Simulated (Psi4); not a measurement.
Excited-state calculation of C$_{2}$H$_{5}$B

System: C$_{2}$H$_{5}$B.
Method: TDDFT (BHLYP)/def2-TZVPD, RKS (Psi4 1.11).

The geometry comes from this level: PBE0-D4/def2-TZVP.

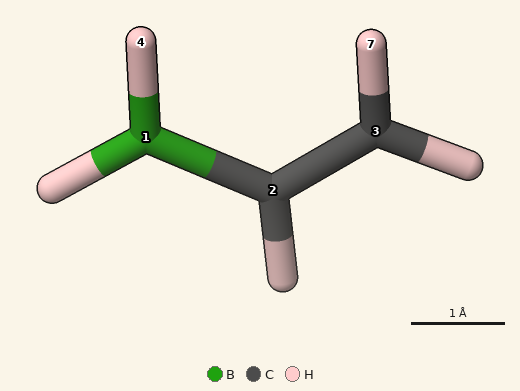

**Figure 1.** The structure (stick view, seen at a tilt; atoms are numbered from 1 in the order of the input).

## Results in brief

| quantity | value |
| --- | --- |
| outcome | converged |
| total energy | −103.996888 hartree |
| basis functions | 156 |
| HOMO | −9.35 eV |
| LUMO | −1.01 eV |
| dipole moment | 1.26 D |
| lowest excitation | 5.82 eV |
| hardware | 1 thread of AMD EPYC (Zen 3), 64 GiB of memory available, shared host |
| wall time | 3.9 min |
| peak memory | 1.2 GiB |

## Input (c2h5b.inp)
```python
memory 1.6 GB

molecule {
  0 1
  B     -0.619200     0.876300    -0.693900
  C      0.322000     0.273500     0.357500
  C      0.459500    -1.054300     0.465500
  H     -1.226400     0.135900    -1.414800
  H     -0.762800     2.058300    -0.813400
  H      0.897400     0.899500     1.037300
  H     -0.092700    -1.722500    -0.189400
  H      1.114300    -1.523800     1.195500
  symmetry c1
}

set basis def2-TZVPD
set reference rks
set puream true
set scf_type df
set dft_radial_points 99
set dft_spherical_points 590
set save_jk true

from psi4.driver.procrouting.response.scf_response import tdscf_excitations
result, w = energy('bhhlyp', return_wfn=True)
states = tdscf_excitations(w, states=3, tda=False)
```

Run as:
```bash
psi4 -n 1 c2h5b.inp c2h5b.out
```

## The program's output
```
Psi4 1.11 release

   => Loading Basis Set <=

    Name: DEF2-TZVPD
    Role: ORBITAL
    Keyword: BASIS

         ---------------------------------------------------------
                                   SCF
                              RKS Reference
                        1 Threads,   1525 MiB Core
         ---------------------------------------------------------

  ==> Geometry <==

    Molecular point group: c1
    Full point group: C1

    Geometry (in Angstrom), charge = 0, multiplicity = 1:

       Center              X                  Y                   Z               Mass
    ------------   -----------------  -----------------  -----------------  -----------------
         B           -0.681381932511     0.873202245970    -0.745097935052    11.009305360000
         C            0.259818067489     0.270402245970     0.306302064948    12.000000000000
         C            0.397318067489    -1.057397754030     0.414302064948    12.000000000000
         H           -1.288581932511     0.132802245970    -1.465997935052     1.007825032230
         H           -0.824981932511     2.055202245970    -0.864597935052     1.007825032230
         H            0.835218067489     0.896402245970     0.986102064948     1.007825032230
         H           -0.154881932511    -1.725597754030    -0.240597935052     1.007825032230
         H            1.052118067489    -1.526897754030     1.144302064948     1.007825032230

  Running in c1 symmetry.

  Rotational constants: A =      1.61635  B =      0.34203  C =      0.28229 [cm^-1]
  Rotational constants: A =  48457.09703  B =  10253.66076  C =   8462.88931 [MHz]
  Nuclear repulsion =   58.087442208705703

  Charge       = 0
  Multiplicity = 1
  Electrons    = 22
  Nalpha       = 11
  Nbeta        = 11

  ==> Algorithm <==

  SCF Algorithm Type is DF.
  DIIS enabled.
  MOM disabled.
  Fractional occupation disabled.
  Guess Type is SAD.
  Energy threshold   = 1.00e-06
  Density threshold  = 1.00e-06
  Integral threshold = 1.00e-12

  ==> Primary Basis <==

  Basis Set: DEF2-TZVPD
    Blend: DEF2-TZVPD
    Number of shells: 64
    Number of basis functions: 156
    Number of Cartesian functions: 174
    Spherical Harmonics?: true
    Max angular momentum: 3

  ==> DFT Potential <==

   => LibXC <=

    Version 7.1.2

   => Composite Functional: BHANDHLYP <=

    BHandHLYP Hyb-GGA Exchange-Correlation Functional

    Defined through Gaussian implementation.

    Deriv               =              1
    GGA                 =           TRUE
    Meta                =          FALSE

    Exchange Hybrid     =           TRUE
    MP2 Hybrid          =          FALSE

   => Exchange Functionals <=

    0.5000         Becke 88

   => Exact (HF) Exchange <=

    0.5000               HF

   => Correlation Functionals <=

    1.0000   Lee, Yang & Parr

   => LibXC Density Thresholds  <==

    XC_HYB_GGA_XC_BHANDHLYP:  1.00E-15

   => Molecular Quadrature <=

    Radial Scheme          =       TREUTLER
    Pruning Scheme         =           NONE
    Nuclear Scheme         =       TREUTLER

    Blocking Scheme        =         OCTREE
    BS radius alpha        =              1
    Pruning alpha          =              1
    Radial Points          =             99
    Spherical Points       =            590
    Total Points           =         447844
    Total Blocks           =           3175
    Max Points             =            256
    Max Functions          =            155
    Weights Tolerance      =       1.00E-15

   => Loading Basis Set <=

    Name: (DEF2-TZVPD AUX)
    Role: JKFIT
    Keyword: DF_BASIS_SCF

  ==> Integral Setup <==

  DFHelper Memory: AOs need 0.063 GiB; user supplied 0.063 GiB.
  SCF_SUBTYPE=INCORE selected. In-core MEM_DF algorithm will be used.
  Using in-core AOs.

  ==> MemDFJK: Density-Fitted J/K Matrices <==

    J tasked:                   Yes
    K tasked:                   Yes
    wK tasked:                   No
    Memory [MiB]:                64
    Algorithm:                 Core
    Schwarz Cutoff:           1E-12
    Mask sparsity (%):       0.2055
    Fitting Condition:        1E-10

   => Auxiliary Basis Set <=

  Basis Set: (DEF2-TZVPD AUX)
    Blend: DEF2-UNIVERSAL-JKFIT
    Number of shells: 105
    Number of basis functions: 315
    Number of Cartesian functions: 367
    Spherical Harmonics?: true
    Max angular momentum: 4

  Cached 50.0% of DFT collocation blocks in 0.916 [GiB].

  Minimum eigenvalue in the overlap matrix is 9.4477980965E-06.
  Reciprocal condition number of the overlap matrix is 8.3060336079E-07.
    Using symmetric orthogonalization.

  ==> Pre-Iterations <==

  SCF Guess: Superposition of Atomic Densities via on-the-fly atomic UHF (no occupation information).

   -------------------------
    Irrep   Nso     Nmo
   -------------------------
     A        156     156
   -------------------------
    Total     156     156
   -------------------------

  ==> Iterations <==

                           Total Energy        Delta E     RMS |[F,P]|

   @DF-RKS iter SAD:  -103.11798720338852   -1.03118e+02   0.00000e+00
   @DF-RKS iter   1:  -103.81526734256187   -6.97280e-01   3.71058e-03 ADIIS/DIIS
   @DF-RKS iter   2:  -103.86990637283057   -5.46390e-02   3.04971e-03 ADIIS/DIIS
   @DF-RKS iter   3:  -103.99573980012471   -1.25833e-01   3.00652e-04 ADIIS/DIIS
   @DF-RKS iter   4:  -103.99660946755672   -8.69667e-04   1.52145e-04 ADIIS/DIIS
   @DF-RKS iter   5:  -103.99686829132209   -2.58824e-04   3.53128e-05 DIIS
   @DF-RKS iter   6:  -103.99688683870649   -1.85474e-05   7.44653e-06 DIIS
   @DF-RKS iter   7:  -103.99688767407881   -8.35372e-07   1.29534e-06 DIIS
   @DF-RKS iter   8:  -103.99688770743093   -3.33521e-08   3.96111e-07 DIIS
  Energy and wave function converged.

  ==> Post-Iterations <==

   Electrons on quadrature grid:
      Ntotal   =   22.0000002864 ; deviation = 2.864e-07

    Orbital Energies [Eh]
    ---------------------

    Doubly Occupied:

       1A    -10.609354     2A    -10.571785     3A     -7.074102
       4A     -0.885678     5A     -0.681556     6A     -0.582384
       7A     -0.529038     8A     -0.473485     9A     -0.394707
      10A     -0.389391    11A     -0.343475

    Virtual:

      12A     -0.037118    13A      0.026113    14A      0.048516
      15A      0.054433    16A      0.067085    17A      0.096125
      18A      0.103458    19A      0.117321    20A      0.121500
      21A      0.143926    22A      0.144876    23A      0.147951
      24A      0.174610    25A      0.180182    26A      0.187930
      27A      0.205505    28A      0.208300    29A      0.232590
      30A      0.242539    31A      0.248222    32A      0.262165
      33A      0.263592    34A      0.272207    35A      0.282664
      36A      0.287763    37A      0.313800    38A      0.326941
      39A      0.335094    40A      0.351762    41A      0.354692
      42A      0.359778    43A      0.372100    44A      0.374207
      45A      0.389371    46A      0.390656    47A      0.399488
      48A      0.415873    49A      0.432771    50A      0.444814
      51A      0.463553    52A      0.473589    53A      0.476332
      54A      0.483545    55A      0.502560    56A      0.529960
      57A      0.536820    58A      0.559572    59A      0.578463
      60A      0.612285    61A      0.619028    62A      0.645936
      63A      0.679779    64A      0.705817    65A      0.707066
      66A      0.721121    67A      0.742872    68A      0.748747
      69A      0.763152    70A      0.770861    71A      0.816200
      72A      0.849942    73A      0.871621    74A      0.905216
      75A      0.939586    76A      0.978424    77A      0.994657
      78A      1.087423    79A      1.107831    80A      1.182471
      81A      1.206506    82A      1.233670    83A      1.251016
      84A      1.256152    85A      1.275820    86A      1.362902
      87A      1.400940    88A      1.478032    89A      1.523057
      90A      1.652542    91A      1.673304    92A      1.722760
      93A      1.781029    94A      1.891996    95A      1.909709
      96A      1.916245    97A      1.937926    98A      1.953152
      99A      1.961224   100A      1.992610   101A      1.995319
     102A      2.023238   103A      2.036175   104A      2.092174
     105A      2.101119   106A      2.105485   107A      2.164985
     108A      2.228035   109A      2.232710   110A      2.292846
     111A      2.360462   112A      2.366609   113A      2.452550
     114A      2.479480   115A      2.531642   116A      2.573450
     117A      2.576673   118A      2.604288   119A      2.667233
     120A      2.778998   121A      2.795418   122A      2.816143
     123A      2.919863   124A      3.002809   125A      3.006545
     126A      3.027324   127A      3.070206   128A      3.135384
     129A      3.200528   130A      3.205128   131A      3.254584
     132A      3.255706   133A      3.298211   134A      3.341271
     135A      3.400408   136A      3.448620   137A      3.531352
     138A      3.579447   139A      3.598502   140A      3.640351
     141A      3.678266   142A      3.686665   143A      3.810979
     144A      3.940833   145A      3.942987   146A      4.128310
     147A      4.329064   148A      4.448561   149A      4.502876
     150A      4.696091   151A      4.822708   152A      4.880369
     153A      5.101135   154A     15.181749   155A     22.710690
     156A     23.185913

    Final Occupation by Irrep:
              A
    DOCC [    11 ]
    NA   [    11 ]
    NB   [    11 ]

  @DF-RKS Final Energy:  -103.99688770743093

   => Energetics <=

    Nuclear Repulsion Energy =             58.0874422087057027
    One-Electron Energy =                -252.8510168192167669
    Two-Electron Energy =                  99.4468435885283526
    DFT Exchange-Correlation Energy =      -8.6801566854482228
    Empirical Dispersion Energy =           0.0000000000000000
    VV10 Nonlocal Energy =                  0.0000000000000000
    Total Energy =                       -103.9968877074309290

Computation Completed

Properties will be evaluated at   0.000000,   0.000000,   0.000000 [a0]

Properties computed using the SCF density matrix

 Multipole Moments:

 ------------------------------------------------------------------------------------
     Multipole            Electronic (a.u.)      Nuclear  (a.u.)        Total (a.u.)
 ------------------------------------------------------------------------------------

 L = 1.  Multiply by 2.5417464519 to convert [e a0] to [Debye]
 Dipole X            :         -0.0494751            0.2925249            0.2430497
 Dipole Y            :          0.6475218           -0.9903121           -0.3427903
 Dipole Z            :         -0.0325957            0.2973398            0.2647441
 Magnitude           :                                                    0.4966566

 ------------------------------------------------------------------------------------

	total time  =         31 seconds =       0.52 minutes

******************************************************************************************
**********                               WARNING                                **********
**********       The names of excited state variables changed between 1.5       **********
**********     and 1.6. For a quick solution, remove the symmetry specifier     **********
**********   from the variable name. For full details, see 'Notes on Psivars'   **********
**********                        in the documentation.                         **********
******************************************************************************************

         ---------------------------------------------------------
                         TDSCF excitation energies
         ---------------------------------------------------------

  ==> Options <==

     Residual threshold  : 1.0000e-04
     Initial guess       : denominators
     Reference           : RHF
     Solver type         : RPA (Hamiltonian)

  ==> Requested Excitations <==

      3 singlet states with A symmetry

  ==> Seeking the lowest 3 singlet states with A symmetry

                        Generalized Hamiltonian Solver

  ==> Options <==

    Max number of iterations        = 60
    Eigenvector tolerance           = 1.0000e-04
    Max number of expansion vectors = 600

  => Iterations <=
                              Max[D[value]]     Max[|R|]   # vectors
  HamiltonianSolver iter   1:   2.53881e-01  3.14294e-01     12
  HamiltonianSolver iter   2:   2.88560e-02  7.98392e-02     18
  HamiltonianSolver iter   3:   1.39190e-03  2.59728e-02     24
  HamiltonianSolver iter   4:   1.50037e-04  7.39820e-03     30
  HamiltonianSolver iter   5:   1.08903e-05  1.96772e-03     36
  HamiltonianSolver iter   6:   5.98229e-07  5.23457e-04     42
  HamiltonianSolver iter   7:   3.08322e-08  1.32694e-04     46
  HamiltonianSolver iter   8:   1.64203e-09  7.72715e-05     48      Converged

******************************************************************************************
**********                               WARNING                                **********
**********  Length-gauge rotatory strengths are **NOT** gauge-origin invariant  **********
******************************************************************************************

                                    Excitation Energy         Total Energy        Oscillator Strength             Rotatory Strength
     #   Sym: GS->ES (Trans)        au              eV              au          au (length)    au (velocity)    au (length)    au (velocity)
    ---- -------------------- --------------- --------------- --------------- --------------- --------------- --------------- ---------------
     1        A->A (1 A)       0.21404         5.82425        -103.78285       0.0015          0.0014          0.0004          0.0004
     2        A->A (1 A)       0.21472         5.84289        -103.78217       0.0013          0.0013          0.0006          0.0006
     3        A->A (1 A)       0.22347         6.08098        -103.77342       0.3184          0.3177         -0.0011         -0.0010

Contributing excitations and de-excitations
Only contributions with abs(coeff) > 1.00e-01 will be printed:

Excited State    1 (1 A):   0.21404 au   212.88 nm f = 0.0015
  Sums of squares: Xssq =  1.001018e+00; Yssq =  1.018051e-03; Xssq - Yssq =  1.000000e+00
      9a  ->  12a     0.615782 (37.919%)
     10a  ->  12a     0.769329 (59.187%)

Excited State    2 (1 A):   0.21472 au   212.20 nm f = 0.0013
  Sums of squares: Xssq =  1.001068e+00; Yssq =  1.068125e-03; Xssq - Yssq =  1.000000e+00
      9a  ->  12a    -0.768579 (59.071%)
     10a  ->  12a     0.610233 (37.238%)
     10a  ->  16a     0.100902 ( 1.018%)

Excited State    3 (1 A):   0.22347 au   203.89 nm f = 0.3184
  Sums of squares: Xssq =  1.015546e+00; Yssq =  1.554644e-02; Xssq - Yssq =  1.000000e+00
     11a  ->  12a    -0.993190 (98.643%)

******************************************************************************************
**********                               WARNING                                **********
**********       The names of excited state variables changed between 1.5       **********
**********     and 1.6. For a quick solution, remove the symmetry specifier     **********
**********   from the variable name. For full details, see 'Notes on Psivars'   **********
**********                        in the documentation.                         **********
******************************************************************************************

    Psi4 run time: 0:03:52.32
```

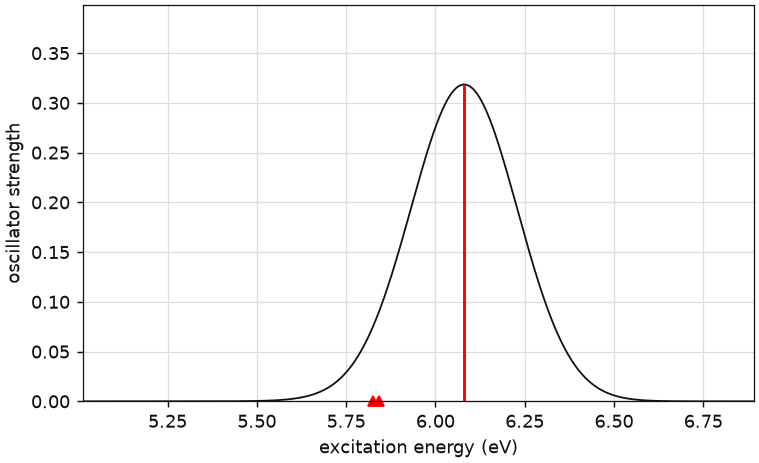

**Figure 2.** Computed excitations as sticks (degenerate states added up, dark ones marked on the axis), with a Gaussian envelope of 0.35 eV full width at half maximum, scaled to the tallest. Of the 3 states the lowest lies at 5.82 eV (f = 0.002); the strongest line is at 6.08 eV, or 204 nm (f = 0.318).

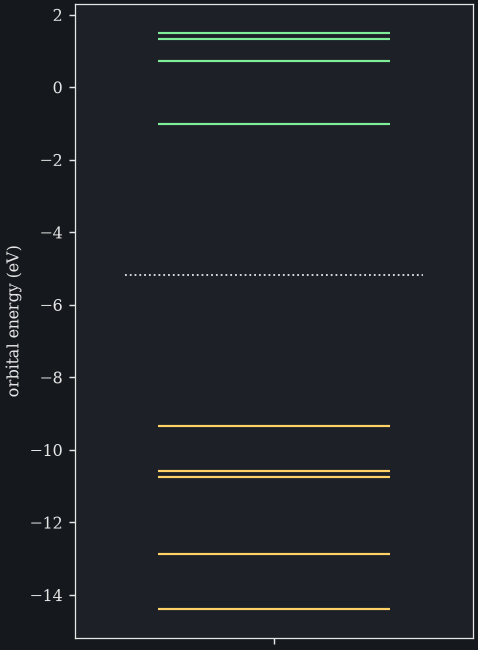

**Figure 3.** Orbital energies near the frontier; the dotted line parts filled from empty levels, and levels within 0.02 eV of each other stand side by side. Highest filled −9.35 eV, lowest empty −1.01 eV, 8.34 eV apart.
